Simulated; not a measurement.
H₆N₂Si

```xyz
9

Si    0.0016   -0.0953    0.0572
N    -0.0341   -0.0974    1.7829
H    -0.9092   -0.0165    2.2855
H     0.7364    0.2994    2.3051
H     1.4643   -0.0920   -0.2502
H    -0.6061    1.0689   -0.6567
N    -0.9415   -1.4295   -0.4999
H    -0.7030   -2.3790   -0.2423
H    -1.3907   -1.3881   -1.4055
```

These are results of RKS B3LYP-D4/6-31G*, not measurements.

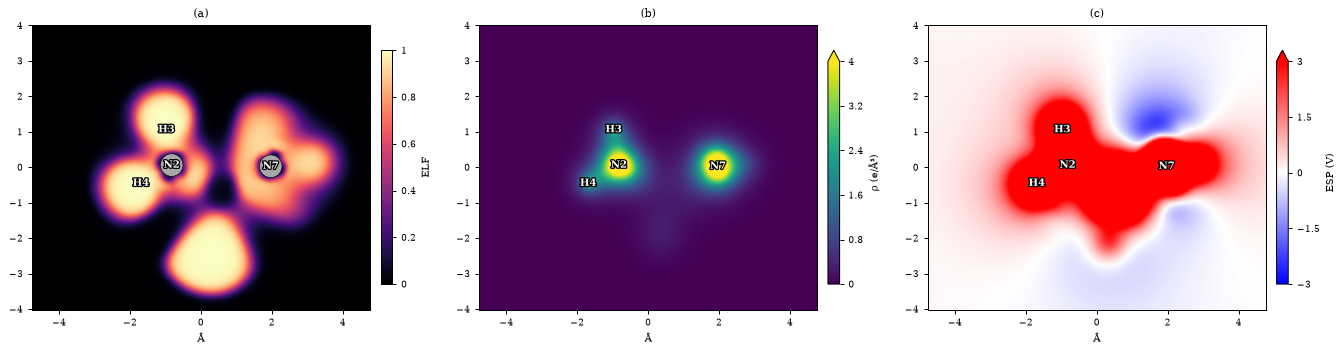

Figure 1. (a) ELF; (b) electron density; (c) molecular electrostatic potential on the plane of atoms H3, N2 and H4. Grey discs cover the atomic cores in the ELF map.

Interpret the plot.

Answer. Atoms in the plane: N and H.
N–H (1.01 Å): ρ at the midpoint is about 2.8 e/Å³; the ELF climbs to about 1 towards the hydrogen, as it does in any bond to H: an ordinary covalent bond to hydrogen.
The ELF also peaks beside N7, away from the bonds: lone-pair regions.
In this plane, outside the dense part of the molecule, the potential is most negative (−2.3 V) near N2 and N7.

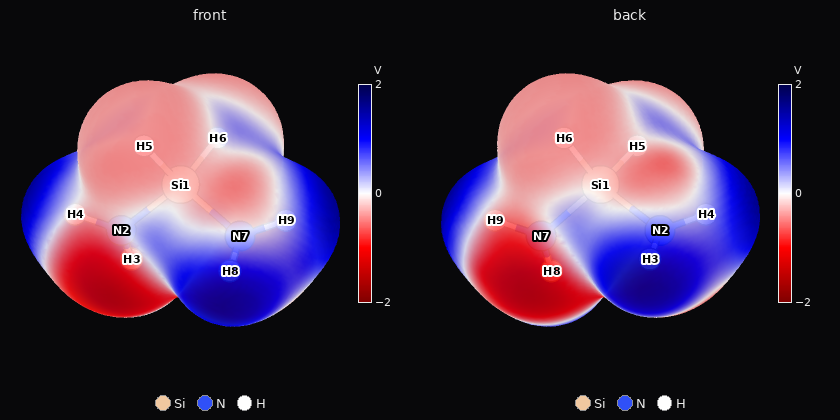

Figure 2. The molecular electrostatic potential painted on the density surface at 0.002 e/bohr³, seen from the front and from behind; the colour scale runs from red (negative) to blue (positive).

Describe the electrostatic potential map.

Answer. The most negative region (about −1.4 V) lies over N2 and N7, the most positive (about +1.6 V) over H3, H4, H8 and H9.

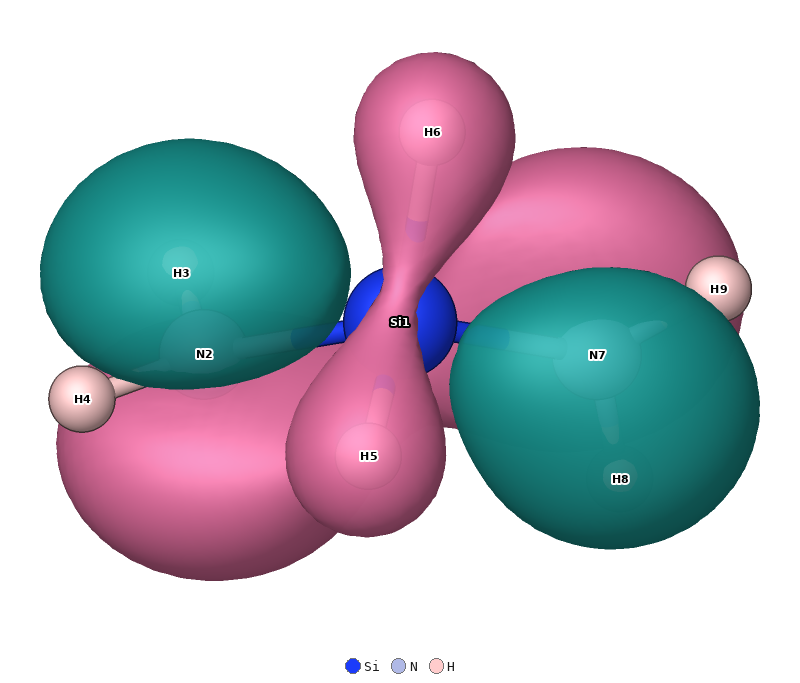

Figure 3. The HOMO−1 at ±0.08 Å⁻³ᐟ² (teal and pink are the two phases), seen from one side.

Describe this orbital and give its energy.

Answer. Its weight (Hirshfeld) is mainly on N2 (about 35 %) and N7 (about 35 %); largely a combination of lone pairs on N2 and N7. Its energy is −6.75 eV.

Cost: the B3LYP-D4/6-31G* relaxation behind this (9 atoms in its input) took 21 s (wall time) on one thread of Arm Neoverse V2, with a peak memory of 0.12 GiB. Command: `dft run input.yaml --threads 1 --pin off --max-ram 2048MiB --backend cpu --events-out ev --progress --plain --runs-dir out`. The host was shared, and the program was a development build.
